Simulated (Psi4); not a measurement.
## SiHCl2O2: single-point calculation

- system: SiHCl2O2, multiplicity 2
- method: MN15/jun-cc-pVDZ, UKS (Psi4 1.11)

The geometry comes from this level: PBE0-D4/def2-TZVP.

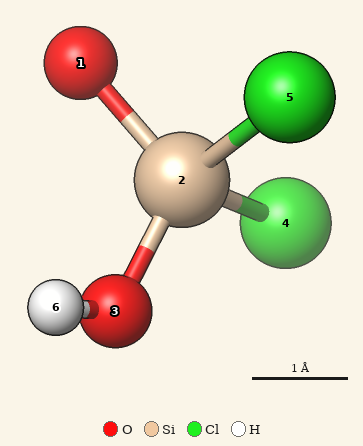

*The structure as given in the input (ball-and-stick view, seen at a tilt; atoms are numbered from 1 in the order of the input).*

## The input (run.py)
```python
import psi4

psi4.set_memory('1600 MB')
psi4.set_num_threads(1)
psi4.core.set_output_file('output.dat', False)

molecule = psi4.geometry("""
0 2
O     -1.226100     0.180900     1.211600
Si    -0.270900     0.041200    -0.123700
O      1.051900    -0.855800     0.114900
Cl    -1.218400    -0.789200    -1.696000
Cl     0.111400     2.012000    -0.434200
H      1.594100    -0.653200     0.881200
symmetry c1
""")

psi4.set_options({
    'basis': 'jun-cc-pVDZ',
    'reference': 'uks',
    'puream': True,
    'scf_type': 'pk',
    'dft_radial_points': 99,
    'dft_spherical_points': 590,
    'maxiter': 100,
})

energy_value = psi4.energy('mn15', molecule=molecule)
print(f'total energy {energy_value:.8f} hartree = {energy_value * 27.211386:.5f} eV')
```

Hardware: 1 thread of Intel Xeon (Granite Rapids), 12 GiB of memory available, shared host.

Run as:
```bash
python run.py
```

## The program's output
```
=> Loading Basis Set <=

    Name: JUN-CC-PVDZ
    Role: ORBITAL
    Keyword: BASIS

         ---------------------------------------------------------
                                   SCF
                              UKS Reference
                        1 Threads,   1525 MiB Core
         ---------------------------------------------------------

  ==> Geometry <==

    Molecular point group: c1
    Full point group: C1

    Geometry (in Angstrom), charge = 0, multiplicity = 2:

       Center              X                  Y                   Z               Mass
    ------------   -----------------  -----------------  -----------------  -----------------
         O           -0.863496833034    -0.067046806175     1.638191328959    15.994914619570
         SI           0.091703166966    -0.206746806175     0.302891328959    27.976926534650
         O            1.414503166966    -1.103746806175     0.541491328959    15.994914619570
         CL          -0.855796833034    -1.037146806175    -1.269408671041    34.968852682000
         CL           0.474003166966     1.764053193825    -0.007608671041    34.968852682000
         H            1.956703166966    -0.901146806175     1.307791328959     1.007825032230

  Running in c1 symmetry.

  Rotational constants: A =      0.10542  B =      0.06546  C =      0.05655 [cm^-1]
  Rotational constants: A =   3160.53069  B =   1962.47291  C =   1695.44080 [MHz]
  Nuclear repulsion =  366.858493986013968

  Charge       = 0
  Multiplicity = 2
  Electrons    = 65
  Nalpha       = 33
  Nbeta        = 32

  ==> Algorithm <==

  SCF Algorithm Type is PK.
  DIIS enabled.
  MOM disabled.
  Fractional occupation disabled.
  Guess Type is SAD.
  Energy threshold   = 1.00e-06
  Density threshold  = 1.00e-06
  Integral threshold = 1.00e-12

  ==> Primary Basis <==

  Basis Set: JUN-CC-PVDZ
    Blend: JUN-CC-PVDZ
    Number of shells: 49
    Number of basis functions: 107
    Number of Cartesian functions: 112
    Spherical Harmonics?: true
    Max angular momentum: 2

  ==> DFT Potential <==

   => LibXC <=

    Version 7.1.2

   => Composite Functional: MN15 <=

   MN15 Hybrid Meta-GGA Exchange-Correlation Functional

    Deriv               =              1
    GGA                 =           TRUE
    Meta                =           TRUE

    Exchange Hybrid     =           TRUE
    MP2 Hybrid          =          FALSE

   => Exchange Functionals <=

    1.0000   XC_HYB_MGGA_X_MN15

   => Exact (HF) Exchange <=

    0.4400               HF

   => Correlation Functionals <=

    1.0000   XC_MGGA_C_MN15

   => LibXC Density Thresholds  <==

    XC_MGGA_C_MN15:  1.00E-15
    XC_HYB_MGGA_X_MN15:  1.00E-15

   => Molecular Quadrature <=

    Radial Scheme          =       TREUTLER
    Pruning Scheme         =           NONE
    Nuclear Scheme         =       TREUTLER

    Blocking Scheme        =         OCTREE
    BS radius alpha        =              1
    Pruning alpha          =              1
    Radial Points          =             99
    Spherical Points       =            590
    Total Points           =         338072
    Total Blocks           =           2518
    Max Points             =            256
    Max Functions          =            107
    Weights Tolerance      =       1.00E-15

  ==> Integral Setup <==

  Using in-core PK algorithm.
   Calculation information:
      Number of atoms:                   6
      Number of AO shells:              49
      Number of primitives:            209
      Number of atomic orbitals:       112
      Number of basis functions:       107

      Integral cutoff                 1.00e-12
      Number of threads:                 1

  Performing in-core PK
  Using 33391062 doubles for integral storage.
  We computed 735548 shell quartets total.
  Whereas there are 750925 unique shell quartets.

  ==> DiskJK: Disk-Based J/K Matrices <==

    J tasked:                  Yes
    K tasked:                  Yes
    wK tasked:                  No
    Memory [MiB]:             1000
    Schwarz Cutoff:          1E-12

  Cached 6.3% of DFT collocation blocks in 0.127 [GiB].

  Minimum eigenvalue in the overlap matrix is 2.0077235046E-03.
  Reciprocal condition number of the overlap matrix is 2.7767281828E-04.
    Using symmetric orthogonalization.

  ==> Pre-Iterations <==

  SCF Guess: Superposition of Atomic Densities via on-the-fly atomic UHF (no occupation information).

   -------------------------
    Irrep   Nso     Nmo
   -------------------------
     A        107     107
   -------------------------
    Total     107     107
   -------------------------

  ==> Iterations <==

                        Total Energy        Delta E     RMS |[F,P]|

   @UKS iter SAD: -1360.18764860662873   -1.36019e+03   0.00000e+00
   @UKS iter   1: -1359.99878733799346    1.88861e-01   9.97658e-03 ADIIS/DIIS
   @UKS iter   2: -1356.60042946598423    3.39836e+00   2.31931e-02 ADIIS/DIIS
   @UKS iter   3: -1360.45638959808048   -3.85596e+00   3.73405e-03 ADIIS/DIIS
   @UKS iter   4: -1360.47602720994951   -1.96376e-02   4.28392e-03 ADIIS/DIIS
   @UKS iter   5: -1360.55367268511304   -7.76455e-02   1.68761e-03 ADIIS/DIIS
   @UKS iter   6: -1360.56854318530532   -1.48705e-02   9.46367e-04 ADIIS/DIIS
   @UKS iter   7: -1360.57524069789315   -6.69751e-03   9.93929e-05 DIIS
   @UKS iter   8: -1360.57538748133379   -1.46783e-04   9.03979e-05 DIIS
   @UKS iter   9: -1360.57545466254987   -6.71812e-05   2.24904e-05 DIIS
   @UKS iter  10: -1360.57548464990964   -2.99874e-05   1.71426e-05 DIIS
   @UKS iter  11: -1360.57550495204259   -2.03021e-05   1.45326e-05 DIIS
   @UKS iter  12: -1360.57554576790426   -4.08159e-05   1.32648e-05 DIIS
   @UKS iter  13: -1360.57564362176663   -9.78539e-05   1.07454e-05 DIIS
   @UKS iter  14: -1360.57570561578791   -6.19940e-05   8.12713e-06 DIIS
   @UKS iter  15: -1360.57571951850605   -1.39027e-05   5.70974e-06 DIIS
   @UKS iter  16: -1360.57574284725388   -2.33287e-05   2.80115e-06 DIIS
   @UKS iter  17: -1360.57574425642474   -1.40917e-06   1.42486e-06 DIIS
   @UKS iter  18: -1360.57574440831195   -1.51887e-07   8.26615e-07 DIIS
  Energy and wave function converged.

  ==> Post-Iterations <==

   Electrons on quadrature grid:
      Nalpha   =   32.9999998704 ; deviation = -1.296e-07
      Nbeta    =   31.9999997859 ; deviation = -2.141e-07
      Ntotal   =   64.9999996563 ; deviation = -3.437e-07

   @Spin Contamination Metric:   2.617328043E-03
   @S^2 Expected:                7.500000000E-01
   @S^2 Observed:                7.526173280E-01
   @S   Expected:                5.000000000E-01
   @S   Observed:                5.000000000E-01

    Orbital Energies [Eh]
    ---------------------

    Alpha Occupied:

       1A   -100.405480     2A   -100.397787     3A    -65.430627
       4A    -18.922358     5A    -18.884299     6A     -9.193647
       7A     -9.186305     8A     -7.220605     9A     -7.213655
      10A     -7.212596    11A     -7.211494    12A     -7.204795
      13A     -7.204163    14A     -5.289711    15A     -3.818327
      16A     -3.817285    17A     -3.816577    18A     -1.108745
      19A     -1.068431    20A     -0.903709    21A     -0.882936
      22A     -0.646063    23A     -0.558171    24A     -0.515335
      25A     -0.505151    26A     -0.486063    27A     -0.446612
      28A     -0.438081    29A     -0.427960    30A     -0.415309
      31A     -0.396366    32A     -0.390400    33A     -0.383360

    Alpha Virtual:

      34A      0.013332    35A      0.044123    36A      0.056841
      37A      0.063196    38A      0.070546    39A      0.093054
      40A      0.101831    41A      0.116349    42A      0.137257
      43A      0.139780    44A      0.142582    45A      0.146068
      46A      0.151111    47A      0.170862    48A      0.176301
      49A      0.179171    50A      0.199501    51A      0.213694
      52A      0.217909    53A      0.237050    54A      0.251780
      55A      0.261184    56A      0.290715    57A      0.304452
      58A      0.320925    59A      0.370660    60A      0.390850
      61A      0.409644    62A      0.474473    63A      0.492826
      64A      0.591951    65A      0.594037    66A      0.662991
      67A      0.697939    68A      0.704438    69A      0.705971
      70A      0.715594    71A      0.731871    72A      0.737879
      73A      0.751177    74A      0.755725    75A      0.794211
      76A      0.815672    77A      0.841662    78A      0.848301
      79A      0.860208    80A      0.907177    81A      0.939859
      82A      0.984928    83A      1.036555    84A      1.043113
      85A      1.128711    86A      1.155070    87A      1.167279
      88A      1.208993    89A      1.238577    90A      1.264596
      91A      1.367549    92A      1.381302    93A      1.413241
      94A      1.533080    95A      1.879380    96A      1.956226
      97A      2.162777    98A      2.512187    99A      2.515836
     100A      2.572577   101A      2.628792   102A      2.734176
     103A      2.838619   104A      2.849246   105A      2.997360
     106A      3.066902   107A      3.553689

    Beta Occupied:

       1A   -100.404939     2A   -100.397735     3A    -65.430757
       4A    -18.909344     5A    -18.884066     6A     -9.192993
       7A     -9.186240     8A     -7.220001     9A     -7.213597
      10A     -7.211823    11A     -7.211132    12A     -7.204707
      13A     -7.204130    14A     -5.289885    15A     -3.818480
      16A     -3.817480    17A     -3.816748    18A     -1.105322
      19A     -1.013944    20A     -0.899846    21A     -0.881218
      22A     -0.644677    23A     -0.545381    24A     -0.500928
      25A     -0.490275    26A     -0.454712    27A     -0.429683
      28A     -0.419097    29A     -0.409711    30A     -0.399590
      31A     -0.386970    32A     -0.379056

    Beta Virtual:

      33A     -0.175529    34A      0.013874    35A      0.044770
      36A      0.060350    37A      0.064092    38A      0.070622
      39A      0.093585    40A      0.103722    41A      0.119030
      42A      0.137815    43A      0.141195    44A      0.146221
      45A      0.146529    46A      0.152817    47A      0.170768
      48A      0.176288    49A      0.179576    50A      0.200187
      51A      0.215061    52A      0.225039    53A      0.240538
      54A      0.253855    55A      0.265972    56A      0.291320
      57A      0.308243    58A      0.330264    59A      0.370367
      60A      0.390527    61A      0.414680    62A      0.476236
      63A      0.492958    64A      0.591420    65A      0.593929
      66A      0.663263    67A      0.700026    68A      0.706014
      69A      0.708023    70A      0.718227    71A      0.732999
      72A      0.739297    73A      0.752715    74A      0.757456
      75A      0.795214    76A      0.816598    77A      0.843234
      78A      0.848925    79A      0.862413    80A      0.908961
      81A      0.941710    82A      0.986536    83A      1.037486
      84A      1.043635    85A      1.146575    86A      1.158664
      87A      1.208449    88A      1.225261    89A      1.257939
      90A      1.268909    91A      1.368475    92A      1.381876
      93A      1.413912    94A      1.533378    95A      1.902685
      96A      1.966300    97A      2.163118    98A      2.561008
      99A      2.589972   100A      2.607189   101A      2.678058
     102A      2.738561   103A      2.843779   104A      2.850810
     105A      3.010617   106A      3.075689   107A      3.553260

    Final Occupation by Irrep:
              A
    DOCC [    32 ]
    SOCC [     1 ]
    NA   [    33 ]
    NB   [    32 ]

  @UKS Final Energy: -1360.57574440831195

   => Energetics <=

    Nuclear Repulsion Energy =            366.8584939860139684
    One-Electron Energy =               -2610.3203754339069746
    Two-Electron Energy =                 936.8472702645360641
    DFT Exchange-Correlation Energy =     -53.9611332249546862
    Empirical Dispersion Energy =           0.0000000000000000
    VV10 Nonlocal Energy =                  0.0000000000000000
    Total Energy =                      -1360.5757444083117207

  UHF NO Occupations:
  HONO-2 :   31  A 1.9996385
  HONO-1 :   32  A 1.9994647
  HONO-0 :   33  A 1.0000000
  LUNO+0 :   34  A 0.0005353
  LUNO+1 :   35  A 0.0003615
  LUNO+2 :   36  A 0.0002425
  LUNO+3 :   37  A 0.0001561

Computation Completed

Properties will be evaluated at   0.000000,   0.000000,   0.000000 [a0]

Properties computed using the SCF density matrix

 Multipole Moments:

 ------------------------------------------------------------------------------------
     Multipole            Electronic (a.u.)      Nuclear  (a.u.)        Total (a.u.)
 ------------------------------------------------------------------------------------

 L = 1.  Multiply by 2.5417464519 to convert [e a0] to [Debye]
 Dipole X            :         -1.5333008            2.1885029            0.6552021
 Dipole Y            :          1.4951481           -1.5203648           -0.0252167
 Dipole Z            :         -2.0943286            2.4121152            0.3177865
 Magnitude           :                                                    0.7286385

 ------------------------------------------------------------------------------------

	total time  =         62 seconds =       1.03 minutes
```

## Standard output
```
total energy -1360.57574441 hartree = -37023.15176 eV
```

## Results in brief

```csv
quantity,value
outcome,converged
total energy,−1360.575744 hartree
basis functions,107
⟨S²⟩,0.753
dipole moment,1.85 D
wall time,63 s
peak memory,0.69 GiB
```
